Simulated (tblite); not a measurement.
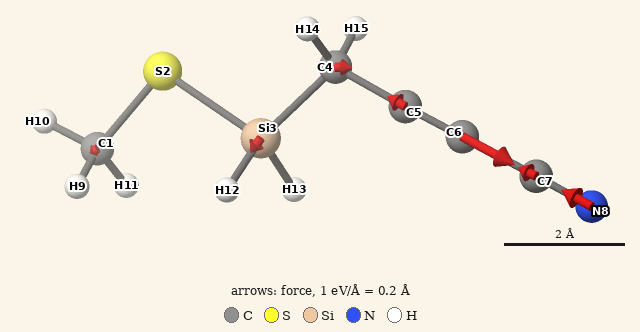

Starting geometry of C5H7NSSi with the computed forces as red arrows. Style: ball-and-stick. Shown at a tilt.

These are results of tblite 0.8.0, GFN2-xTB geometry optimisation, gas phase, not measurements. 

**Is this structure relaxed? If not, where do the atoms go?**

It isn't relaxed: the largest force vector, on C6, is 5.52 eV/Å. The final displacements follow the starting forces only in part (cosine between the two patterns 0.32). The atom that moves furthest after the best rigid fit is N8 (0.33 Å). By element the largest moves are N 0.33 Å, C 0.29 Å, H 0.15 Å, S 0.08 Å, Si 0.05 Å. Among the contacts that change: C6–C7 1.551 → 1.359 Å, C4–C5 1.476 → 1.426 Å, Si3–C4 1.864 → 1.910 Å, S2–Si3 2.168 → 2.141 Å. Bond angles that change, for instance: S2–Si3–C4 108.8° → 104.5°, C1–S2–Si3 102.6° → 99.4°, Si3–C4–C5 113.4° → 110.4°. The energy falls by 0.744 eV in 70 geometry steps.

Cost: the GFN2-xTB geometry optimisation behind this (15 atoms in its input) took 0.55 s on one thread of Arm Neoverse V1, with a peak memory of 0.18 GiB. The host was shared with other jobs.
